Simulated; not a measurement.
The compound is CoTe2 (1T sheet).

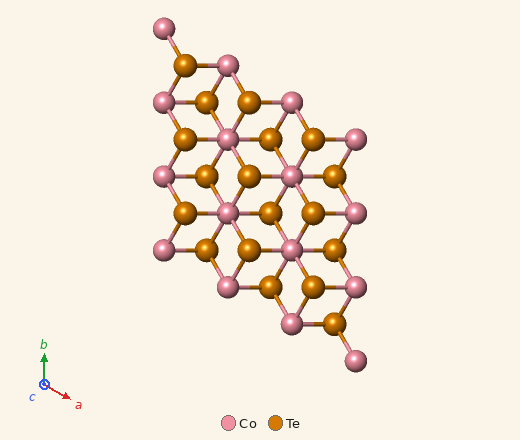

The structure (cobalt pink, tellurium orange). 3×3×1 cells are drawn. Some periodic images of atoms are drawn too.

The cell holds 3 atoms: 1 Co and 2 Te. Cell: a = 3.597 Å, b = 3.597 Å, c = 30.253 Å, α = 90.0°, β = 90.0°, γ = 120.0°. Vacuum lies along c.

```
Co Te
1.0
     2.54368    0.00000   -2.54368
    -2.54368    2.54368    0.00000
    17.46662   17.46662   17.46662
Co Te
1 2
Direct
  0.00000 0.00000 0.31776
  0.33333 0.66667 0.36456
  0.66667 0.33333 0.27096
```

The structure was relaxed with PBEsol. The structure was generated from a model, not taken from a measurement. The runs that relaxed it are not among those shown. The program's search for lower electronic states was switched off, so nothing shows that the state found is the lowest. Spin-orbit coupling is left out unless a run names it. PAW set soft_2, made with PBE.

A constrained-RPA run (non-magnetic PBEsol; Co t2g + anion p, bands v9 to v1, 6×6×1 mesh, medium accuracy) builds 9 functions on bands 7.4 eV wide, with 17.0 electrons in the window. The bare on-site interaction is 21.8 eV and the bare J 0.78 eV.

**Question.** What U and J survive the screening?

On the Co t2g shell, U = 3.17 eV (15 % of the bare value), U′ = 2.04 eV, J = 0.56 eV.

The parent state is non-magnetic and the interaction static (zero frequency); U depends on the window and the orbitals, so it belongs to this model alone. A window that holds the anion p bands defines a model with explicit ligands; its U belongs to that model and is not the U of DFT+U.

Run time: 6.8 min on 8 threads of Arm Neoverse V2, shared host (SCF and constrained RPA, PBEsol, CoTe2, 3 atoms, k-mesh 6×6×1, cutoff 420 eV, screening k-mesh 6×6×1).

[Paths, hosts, dates, memory and timing lines, banners, echoed tables and standing remarks are left out of the program output.]

[Logs are printed without paths, hosts, clocks, repeated set-up lines and the standing remarks that a program may print on its own settings, such as how far it seeks lower states.]

[Runs of the session that timed out or met a known fault of the program may be left out.]

[Hosts, paths, dates, database ids (printed as entryN), source tags and the programs' standing remarks are cut or masked in the printed files.]
